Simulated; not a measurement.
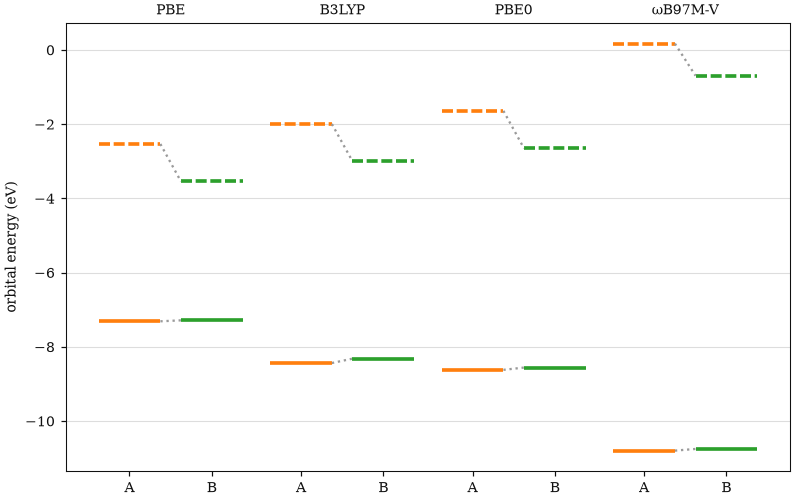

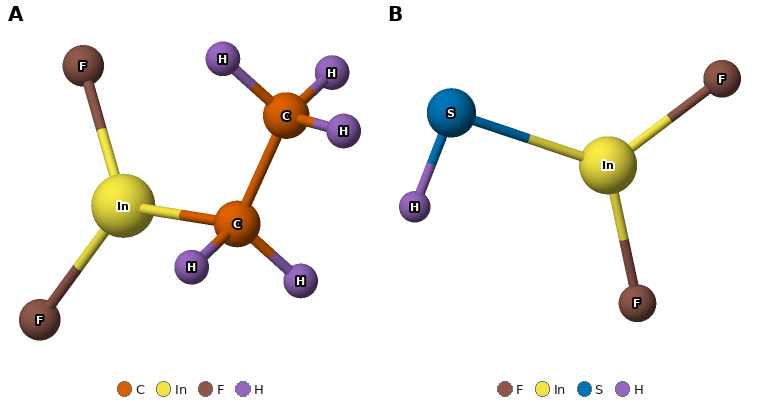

One change: A, C₂H₅F₂In (SMILES C[CH2][In]([F])[F]), becomes B, InHSF₂ (SMILES [F][In]([F])[SH]). C₂H₅ on In is replaced by SH. HOMO (solid) and LUMO (dashed) computed in def2-TZVPP at PBE0-D4/def2-TZVP geometries, both minima by their frequencies, gas phase. Empty levels above zero depend strongly on the basis.

What does the change do to HOMO and LUMO?

PBE: the HOMO rises by 0.03 eV, the LUMO falls by 1.01 eV, and the separation goes from 4.78 to 3.74 eV. B3LYP: the HOMO rises by 0.12 eV, the LUMO falls by 1.00 eV, and the separation goes from 6.44 to 5.32 eV. PBE0: the HOMO rises by 0.06 eV, the LUMO falls by 1.01 eV, and the separation goes from 6.98 to 5.91 eV. ωB97M-V: the HOMO rises by 0.05 eV, the LUMO falls by 0.87 eV, and the separation goes from 10.97 to 10.06 eV.

Do the functionals agree on the effect?

They agree on the direction for both levels; the HOMO shift lies between 0.03 and 0.12 eV and the LUMO shift between −1.01 and −0.87 eV, while the separations themselves differ by up to 6.3 eV between functionals.

Known limits of this run: core potentials past krypton; spin-orbit coupling is left out, and with In it can shift these values; one conformer of each flexible molecule.
